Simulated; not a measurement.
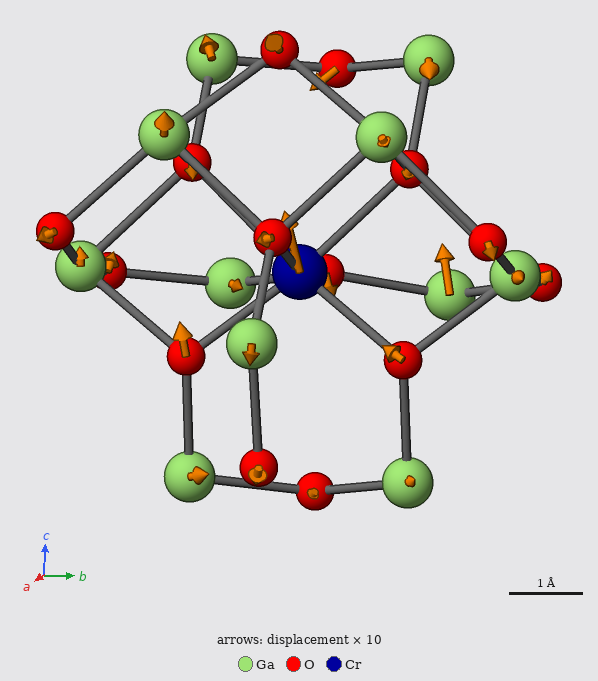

This is a relaxation of a defect cell of composition Ga₄₇O₇₂Cr. The starting structure is drawn; orange arrows show the displacements, 10 times their true length.

A ball-and-stick model of the atoms within 4.2 Å of the atom that moves most (axes of the cell of the calculation), seen slightly off an axis.

Computed with an electronic-structure code, DFT, PBEsol, PAW, plane waves. (plane-wave cutoff 420 eV; k-point mesh 1 × 1 × 1; mesh shifted by (0.25, 0.25, 0.25); collinear spin; atoms relaxed in a fixed cell; force threshold 0.03 eV/Å; at most 80 steps)

Q: What did the optimiser do to the structure, and how much energy did it gain?

A: The atom that moves furthest is the Cr atom (0.095 Å roughly along [1 0 2]). By element the largest moves are Cr 0.095 Å, Ga 0.074 Å, O 0.059 Å. The cell doesn't change. Near-neighbour distances that change, for instance: Cr–O 2.123 → 2.034 Å, Cr–O 2.064 → 1.995 Å, Ga–O 1.810 → 1.876 Å, Cr–O 2.096 → 2.033 Å. Bond angles that change, for instance: O–Cr–O 167.2° → 173.2°, O–Cr–O 97.5° → 92.9°, O–Cr–O 92.5° → 96.6°. After 3 geometry steps the energy has fallen by 1.260 eV per cell of the calculation. The largest force component goes from 2 to 0.018 eV/Å.

Cost: the PBEsol relaxation behind this (120 atoms in its input) needed 6.7 s on one NVIDIA GB200 GPU, with 8 threads of Arm Neoverse V2. Command: `dft run in.yaml --threads 8 --pin off --max-ram 118750MiB --runs-dir r --events-out ev --progress --plain --backend cuda --devices 0, --max-vram 170GiB`. The host was shared, and the program was a development build.
